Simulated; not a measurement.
**BiB (rocksalt type): optics runs under varied settings**

Aim: run 3 optics inputs for BiB (rocksalt type) as typed, and read from each log whether it ends well.

Program: an electronic-structure code. Level of theory: plane waves, PAW; the settings change from run to run, as each input shows. These are calculated values, not measurements.

1 further run of the same task is left out (it didn't finish). Runs told in other sessions of the task aren't counted.

## Step 1: The structure to begin with

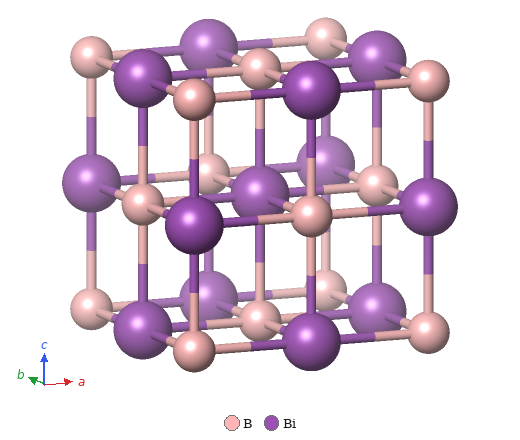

Start, viewed slightly off an axis; boron pink, bismuth purple. Atoms on the faces are drawn again on the opposite ones. The cell drawn here is the conventional one.

Coordinates:

```
B Bi
1.0
     0.00000    2.62683    2.62683
     2.62683    0.00000    2.62683
     2.62683    2.62683    0.00000
B Bi
1 1
Direct
  0.00000 0.00000 0.00000
  0.50000 0.50000 0.50000
```

Cell and atoms come from an earlier r2SCAN relaxation. No run includes spin-orbit coupling, which matters for Bi.

For scale, an earlier run with the standard settings (PBE, 6×6×6, gaussian width 0.1 eV, scissors 0 eV) gave tallest peak of ε₂: 105.9 at 1.15 eV.

## Step 2: Try 1

Input file input.yaml:

```yaml
crystal:
  lattice:
    - [0.0, 2.6268329274, 2.6268329274]
    - [2.6268329274, 0.0, 2.6268329274]
    - [2.6268329274, 2.6268329274, 0.0]
  atoms:
    - { symbol: B, position: [0.0, 0.0, 0.0] }
    - { symbol: Bi, position: [0.5, 0.5, 0.5] }
kpoints:
  mp_grid: { grid: [4, 4, 4] }
hamiltonian:
  xc: pbesol
scf:
  occupations: { method: fermi_dirac, width: 0.02 }
output:
  optics:
    e_range: [0.5, 6]
    de: 40
    sigma: 0.03
    scissors: 0
    scheme: fermi_dirac
    drude_damping: 0.2
    bands: { spectra_wanted_up_to: 6 }
```

Launch:

```bash
> dft run input.yaml --threads 4 --pin off --max-ram 3686MiB --backend cpu --events-out ev --progress --plain --runs-dir out
```

Log:

```text
Warning: RAYON_NUM_THREADS=4 ignored (pool sized by the plan → 4); use --threads N
Engine: dft, aarch64-unknown-linux-gnu
Pseudopotentials: kind: paw
Pseudopotential: B, paw, valence charge 3, recommended cutoff 420 eV (normal), B.paw
Pseudopotential: Bi, paw, valence charge 15, recommended cutoff 420 eV (normal), Bi.paw
Functional definition: PBEsol
  exchange = pbesol_x
  correlation = pbesol_c
Crystal: 2 atoms, lattice volume = 36.252 Å³
Basis set: ecut = 420 eV, 725 PW (Γ)
Bands: 13, of which v1, the nominal top of the filled ones, is band 9 counted from 1 (8 counted from 0)
Symmetry: 48 space group operations
Space group: Fm-3m (ITA 225), of the structure as read, at distance tolerance 3.3e-5 Å
k-points: 8 of 64
Non-local potential: B, projectors of the file, l = 0: 2, l = 1: 2, l = 2: 1
Non-local potential: Bi, projectors of the file, l = 0: 2, l = 1: 2, l = 2: 2, l = 3: 2
PAW form: soft (Blöchl's): semilocal exchange-correlation on the pseudo side does not see the compensation charge
PAW frozen core: B, regenerated for the run's functional, and the local potential with it (the file was generated under x = pbe(κ = 0.804, μ = 0.2195149727645171), c = pbe(β = 0.06672455060314922))
PAW frozen core: Bi, regenerated for the run's functional, and the local potential with it (the file was generated under x = pbe(κ = 0.804, μ = 0.2195149727645171), c = pbe(β = 0.06672455060314922))
PAW one-centre angular grid: B, 110 points (default); XC on 64 Gauss nodes
PAW one-centre angular grid: Bi, 590 points (default); XC on 64 Gauss nodes
Initial density: superposition of atomic densities (neutral atoms: chi_scale 0, normalization atom), corrected by the library's trained network
Initial wavefunctions: pseudopotential atomic-orbital guess
Functional: x = pbesol(κ = 0.804, μ = 0.12345679012345678), c = pbesol(β = 0.046)
SCF iter   1: F=—  HF=-12392.237871 eV  |F-HF|=—  |Δ(HF+E_count)|=         —  Δρ=3.69e-3  dr2=7.78e-3  ethr=1.77e-3  ⟨swp⟩=5.6  Hψ=529  notcnv=0
preconditioner: auto → none  [insulator: Δε(μ)=0.257 eV  Ē_g=19.530 eV  σ=0.020 eV  W_gap=0.89  n_scr=14 (ndim 8)  ℏωp=26.2 eV  f_vac=0.000  D(μ)=4.20/eV (n_scr^D=58)  ε∞_Penn≈2.8]
SCF iter   2: F=—  HF=-12392.235319 eV  |F-HF|=—  |Δ(HF+E_count)|=   2.55e-3  Δρ=1.37e-3  dr2=6.62e-4  ethr=4.32e-5  ⟨swp⟩=2.4  Hψ=225  notcnv=0  defer=2
SCF iter   3: F=—  HF=-12392.235253 eV  |F-HF|=—  |Δ(HF+E_count)|=   6.51e-5  Δρ=5.19e-4  dr2=8.51e-5  ethr=3.68e-6  ⟨swp⟩=2.1  Hψ=173  notcnv=0  defer=2
SCF iter   4: F=—  HF=-12392.235280 eV  |F-HF|=—  |Δ(HF+E_count)|=   2.64e-5  Δρ=2.27e-4  dr2=1.58e-5  ethr=4.73e-7  ⟨swp⟩=1.0  Hψ=102  notcnv=0  defer=2
SCF iter   5: F=—  HF=-12392.235285 eV  |F-HF|=—  |Δ(HF+E_count)|=   5.06e-6  Δρ=3.66e-5  dr2=4.22e-7  ethr=8.80e-8  ⟨swp⟩=2.1  Hψ=151  notcnv=0  defer=2
SCF iter   6: F=—  HF=-12392.235297 eV  |F-HF|=—  |Δ(HF+E_count)|=   1.15e-5  Δρ=4.12e-6  dr2=4.83e-9  ethr=2.34e-9  ⟨swp⟩=1.9  Hψ=121  notcnv=0  defer=2
SCF iter   7: F=—  HF=-12392.235297 eV  |F-HF|=—  |Δ(HF+E_count)|=   2.44e-9  Δρ=3.01e-7  dr2=1.85e-11  ethr=2.69e-11  ⟨swp⟩=2.2  Hψ=163  notcnv=0  defer=2
SCF iter   8: F=-12392.235297 eV  HF=-12392.235297 eV  |F-HF|=0.00e0  |Δ(HF+E_count)|=  2.73e-11  Δρ=2.36e-8  dr2=9.68e-14  ethr=1.00e-12  ⟨swp⟩=3.4  Hψ=278  notcnv=0
SCF 1 converged in 8 iterations: F = -12392.235297 eV  dr2 = 9.68e-14
NSCF: frozen V_eff on 8 k-points
Optics k sum: 0 of 8 k-points
[...]
SCF converged after 8 iterations
Free energy (F): -12392.235297 eV
Harris-Foulkes:  -12392.235297 eV  (|F-HF|=0.00e0)
Internal energy: -12392.229329 eV  (E = F + TS)
E sigma→0 (E₀):  -12392.232313 eV
Entropy (-TS):   -0.005968 eV (-2.984 meV/atom)
Fermi energy:    12.217895 eV
--- Per-component energies (eV) ---
  E_band       = -55.036418
  E_kinetic    = 344.594655
  E_local      = -1380.366303  (includes V_loc(G=0)·N_el)
  E_nonlocal   = 576.906574
  E_hartree    = 437.455761
  E_xc         = -180.465804
  E_vxc        = -180.034688  (∫ρ·V_xc dr)
  E_paw        = -10585.766336  (= ΣΔE_a)
  E_vpaw       = -291.047735  (= ΣTr[D̂ρ^β])
  E_aug_tail   = -0.000453  (compensation charges beyond the density's cutoff)
  E_ewald      = -1604.691886
  E_core_change = 0.104463  (= ΣΔE_core)
  E_smearing   = -0.005968  (= −TS)
  E_closure    = 0.000000  (closes the sum)
  Σ components = -12392.235297   (vs F -12392.235297, Δ=0.00e0)
--- Band table (eV; the first three rows and the last of 8) ---
  k-point 0: bands = ["-10.7177", "-10.7177", "-10.7177", "-10.6899", "-10.6899", "-2.1691", "11.9979", "11.9979", "11.9979", "12.2506", "18.6518", "18.6518", "18.6518"]
  k-point 1: bands = ["-10.7180", "-10.7180", "-10.7136", "-10.6695", "-10.6695", "-1.2133", "7.2647", "12.2576", "12.2576", "14.4950", "16.1518", "16.1518", "16.2898"]
  k-point 2: bands = ["-10.7361", "-10.7361", "-10.7111", "-10.6310", "-10.6310", "0.6581", "3.7111", "13.1425", "13.1425", "13.8985", "13.8985", "14.8843", "14.9263"]
  k-point 7: bands = ["-10.7488", "-10.6892", "-10.6892", "-10.6782", "-10.6103", "1.8249", "5.8719", "7.1521", "7.1521", "14.1807", "15.7954", "19.1651", "19.1651"]
```

Run time: 5.8 s. Hardware: 4 threads of Arm Neoverse V1, shared host; peak memory 0.55 GiB.

What is wrong: The run ended without an error, but left no usable result. The energy step is wider than the whole range. Fix: take a step of about 0.05 eV.

## Step 3: Try 2

Changes to input.yaml since step 2:

```diff
@@ -16,8 +16,8 @@
   optics:
-    e_range: [0.5, 6]
-    de: 40
-    sigma: 0.03
+    e_range: [0.5, 15]
+    de: 0.05
+    sigma: 0.05
     scissors: 0
-    scheme: fermi_dirac
+    scheme: gaussian
     drude_damping: 0.2
-    bands: { spectra_wanted_up_to: 6 }
+    bands: scf
```

Launch:

```bash
> dft run input.yaml --threads 4 --pin off --max-ram 3686MiB --backend cpu --events-out ev --progress --plain --runs-dir out
```

Log:

```text
Warning: RAYON_NUM_THREADS=4 ignored (pool sized by the plan → 4); use --threads N
Engine: dft, aarch64-unknown-linux-gnu
Pseudopotentials: kind: paw
Pseudopotential: B, paw, valence charge 3, recommended cutoff 420 eV (normal), B.paw
Pseudopotential: Bi, paw, valence charge 15, recommended cutoff 420 eV (normal), Bi.paw
Functional definition: PBEsol
  exchange = pbesol_x
  correlation = pbesol_c
Crystal: 2 atoms, lattice volume = 36.252 Å³
Basis set: ecut = 420 eV, 725 PW (Γ)
Bands: 13, of which v1, the nominal top of the filled ones, is band 9 counted from 1 (8 counted from 0)
Symmetry: 48 space group operations
Space group: Fm-3m (ITA 225), of the structure as read, at distance tolerance 3.3e-5 Å
k-points: 8 of 64
Non-local potential: B, projectors of the file, l = 0: 2, l = 1: 2, l = 2: 1
Non-local potential: Bi, projectors of the file, l = 0: 2, l = 1: 2, l = 2: 2, l = 3: 2
PAW form: soft (Blöchl's): semilocal exchange-correlation on the pseudo side does not see the compensation charge
PAW frozen core: B, regenerated for the run's functional, and the local potential with it (the file was generated under x = pbe(κ = 0.804, μ = 0.2195149727645171), c = pbe(β = 0.06672455060314922))
PAW frozen core: Bi, regenerated for the run's functional, and the local potential with it (the file was generated under x = pbe(κ = 0.804, μ = 0.2195149727645171), c = pbe(β = 0.06672455060314922))
PAW one-centre angular grid: B, 110 points (default); XC on 64 Gauss nodes
PAW one-centre angular grid: Bi, 590 points (default); XC on 64 Gauss nodes
Initial density: superposition of atomic densities (neutral atoms: chi_scale 0, normalization atom), corrected by the library's trained network
Initial wavefunctions: pseudopotential atomic-orbital guess
Functional: x = pbesol(κ = 0.804, μ = 0.12345679012345678), c = pbesol(β = 0.046)
SCF iter   1: F=—  HF=-12392.237871 eV  |F-HF|=—  |Δ(HF+E_count)|=         —  Δρ=3.69e-3  dr2=7.78e-3  ethr=1.77e-3  ⟨swp⟩=5.6  Hψ=529  notcnv=0
preconditioner: auto → none  [insulator: Δε(μ)=0.257 eV  Ē_g=19.530 eV  σ=0.020 eV  W_gap=0.89  n_scr=14 (ndim 8)  ℏωp=26.2 eV  f_vac=0.000  D(μ)=4.20/eV (n_scr^D=58)  ε∞_Penn≈2.8]
SCF iter   2: F=—  HF=-12392.235319 eV  |F-HF|=—  |Δ(HF+E_count)|=   2.55e-3  Δρ=1.37e-3  dr2=6.62e-4  ethr=4.32e-5  ⟨swp⟩=2.4  Hψ=225  notcnv=0  defer=2
SCF iter   3: F=—  HF=-12392.235253 eV  |F-HF|=—  |Δ(HF+E_count)|=   6.51e-5  Δρ=5.19e-4  dr2=8.51e-5  ethr=3.68e-6  ⟨swp⟩=2.1  Hψ=173  notcnv=0  defer=2
SCF iter   4: F=—  HF=-12392.235280 eV  |F-HF|=—  |Δ(HF+E_count)|=   2.64e-5  Δρ=2.27e-4  dr2=1.58e-5  ethr=4.73e-7  ⟨swp⟩=1.0  Hψ=102  notcnv=0  defer=2
SCF iter   5: F=—  HF=-12392.235285 eV  |F-HF|=—  |Δ(HF+E_count)|=   5.06e-6  Δρ=3.66e-5  dr2=4.22e-7  ethr=8.80e-8  ⟨swp⟩=2.1  Hψ=151  notcnv=0  defer=2
SCF iter   6: F=—  HF=-12392.235297 eV  |F-HF|=—  |Δ(HF+E_count)|=   1.15e-5  Δρ=4.12e-6  dr2=4.83e-9  ethr=2.34e-9  ⟨swp⟩=1.9  Hψ=121  notcnv=0  defer=2
SCF iter   7: F=—  HF=-12392.235297 eV  |F-HF|=—  |Δ(HF+E_count)|=   2.44e-9  Δρ=3.01e-7  dr2=1.85e-11  ethr=2.69e-11  ⟨swp⟩=2.2  Hψ=163  notcnv=0  defer=2
SCF iter   8: F=-12392.235297 eV  HF=-12392.235297 eV  |F-HF|=0.00e0  |Δ(HF+E_count)|=  2.73e-11  Δρ=2.36e-8  dr2=9.68e-14  ethr=1.00e-12  ⟨swp⟩=3.4  Hψ=278  notcnv=0
SCF 1 converged in 8 iterations: F = -12392.235297 eV  dr2 = 9.68e-14
Optics k sum: 0 of 8 k-points
[...]
SCF converged after 8 iterations
Free energy (F): -12392.235297 eV
Harris-Foulkes:  -12392.235297 eV  (|F-HF|=0.00e0)
Internal energy: -12392.229329 eV  (E = F + TS)
E sigma→0 (E₀):  -12392.232313 eV
Entropy (-TS):   -0.005968 eV (-2.984 meV/atom)
Fermi energy:    12.217895 eV
--- Per-component energies (eV) ---
  E_band       = -55.036418
  E_kinetic    = 344.594655
  E_local      = -1380.366303  (includes V_loc(G=0)·N_el)
  E_nonlocal   = 576.906574
  E_hartree    = 437.455761
  E_xc         = -180.465804
  E_vxc        = -180.034688  (∫ρ·V_xc dr)
  E_paw        = -10585.766336  (= ΣΔE_a)
  E_vpaw       = -291.047735  (= ΣTr[D̂ρ^β])
  E_aug_tail   = -0.000453  (compensation charges beyond the density's cutoff)
  E_ewald      = -1604.691886
  E_core_change = 0.104463  (= ΣΔE_core)
  E_smearing   = -0.005968  (= −TS)
  E_closure    = 0.000000  (closes the sum)
  Σ components = -12392.235297   (vs F -12392.235297, Δ=0.00e0)
--- Band table (eV; the first three rows and the last of 8) ---
  k-point 0: bands = ["-10.7177", "-10.7177", "-10.7177", "-10.6899", "-10.6899", "-2.1691", "11.9979", "11.9979", "11.9979", "12.2506", "18.6518", "18.6518", "18.6518"]
  k-point 1: bands = ["-10.7180", "-10.7180", "-10.7136", "-10.6695", "-10.6695", "-1.2133", "7.2647", "12.2576", "12.2576", "14.4950", "16.1518", "16.1518", "16.2898"]
  k-point 2: bands = ["-10.7361", "-10.7361", "-10.7111", "-10.6310", "-10.6310", "0.6581", "3.7111", "13.1425", "13.1425", "13.8985", "13.8985", "14.8843", "14.9263"]
  k-point 7: bands = ["-10.7488", "-10.6892", "-10.6892", "-10.6782", "-10.6103", "1.8249", "5.8719", "7.1521", "7.1521", "14.1807", "15.7954", "19.1651", "19.1651"]
```

Wall time 3.9 s (4 threads of Arm Neoverse V1, shared host); peak memory 0.52 GiB.

From the head of optics.tsv:

```
# eps2_relative_error = 0.0166
# drude_weight_relative_error = 0.0500
# drude_damping_ev = 2e-1
# drude_plasma_energy_squared_ev2(xx yy zz xy xz yz) = 132.875455 132.875455 132.875455 -0.000000 0.000000 -0.000000
# drude_plasma_energy_ev(xx yy zz) = 11.527162 11.527162 11.527162
# f_sum_n_eff(xx yy zz) = 8.085183 8.085183 8.085183 of n_electrons = 18.000000
# n_bands = 13
# valid_up_to_ev = 3.620190
```

The dielectric function from optics.tsv (isotropic), one row in 4 (narrow peaks fall between the rows), cut at 3.6 eV, above which the bands summed leave lines out:

```
E (eV)   ε₂ xx    ε₁ xx
  0.50  213.09  -418.48
  0.70  102.02  -208.40
  0.90   69.27  -109.49
  1.10  125.09   -54.56
  1.30   81.52  -115.70
  1.50   41.44   -87.89
  1.70   27.12   -67.60
  1.90   18.93   -54.38
  2.10   13.86   -44.54
  2.30   10.73   -36.53
  2.50    8.91   -30.91
  2.70    7.28   -26.88
  2.90    5.63   -23.35
  3.10    4.28   -20.28
  3.30    3.38   -17.44
  3.50    2.77   -15.11
```

Tallest peaks of ε₂ in the range shown: 132.1 at 1.15 eV. At the low end of the range, 0.50 eV, ε₂ stands higher still (213.1). The bands are partly filled, so the low end hangs on the mesh and the damping.

(Part 1 of 2 ends here.)
